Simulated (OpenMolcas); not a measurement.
# CH5AlO (SMILES [CH3][AlH][OH]): the HOMO–LUMO gap, rung by rung

The species is CH5AlO (8 atoms), meant as a singlet with charge 0. As SMILES, `[CH3][AlH][OH]`. Geometry: relaxed at PBE0-D4/def2-TZVP. This is one conformer, not always the lowest.

Each level gives the HOMO–LUMO gap (eV). The values are calculated.

```json
{"level": "SVWN5/aug-cc-pVDZ", "kind": "LDA", "program": "OpenMolcas", "value (eV)": "5.24", "CPU time": "49 s"}
{"level": "M06-L/aug-cc-pVDZ", "kind": "meta-GGA", "program": "OpenMolcas", "value (eV)": "6.15", "CPU time": "91 s"}
{"level": "TPSS/aug-cc-pVDZ", "kind": "meta-GGA", "program": "OpenMolcas", "value (eV)": "5.70", "CPU time": "1.7 min"}
{"level": "r2SCAN/aug-cc-pVDZ", "kind": "meta-GGA", "program": "OpenMolcas", "value (eV)": "6.04", "CPU time": "82 s"}
{"level": "B3LYP/aug-cc-pVDZ", "kind": "global hybrid", "program": "OpenMolcas", "value (eV)": "6.97", "CPU time": "61 s"}
{"level": "BHLYP/aug-cc-pVDZ", "kind": "global hybrid", "program": "OpenMolcas", "value (eV)": "9.20", "CPU time": "57 s"}
{"level": "M06-2X/aug-cc-pVDZ", "kind": "hybrid meta-GGA", "program": "OpenMolcas", "value (eV)": "8.92", "CPU time": "88 s"}
{"level": "B2PLYP/aug-cc-pVDZ", "kind": "double hybrid", "program": "OpenMolcas", "value (eV)": "9.32", "CPU time": "56 s"}
```

The values span 5.24 to 9.32 eV. Orbital gaps aren't excitation energies, and those of double hybrids come from the SCF part alone; they tend to grow with the share of exact exchange. CPU times are rough (shared hosts): they show what a rung costs within a factor of a few.

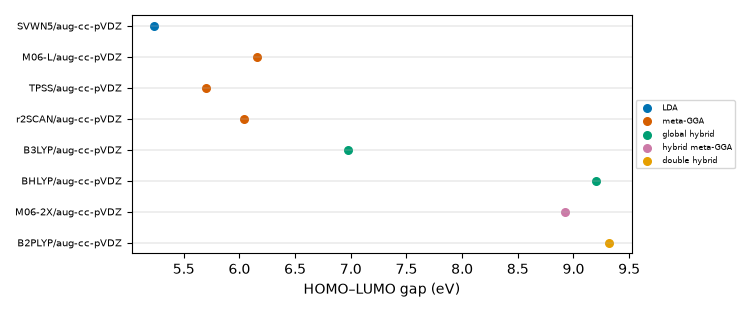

The values of the table, level by level.

Hardware for the timed runs behind this: one thread of Arm Neoverse V1. The machines were shared with other jobs.
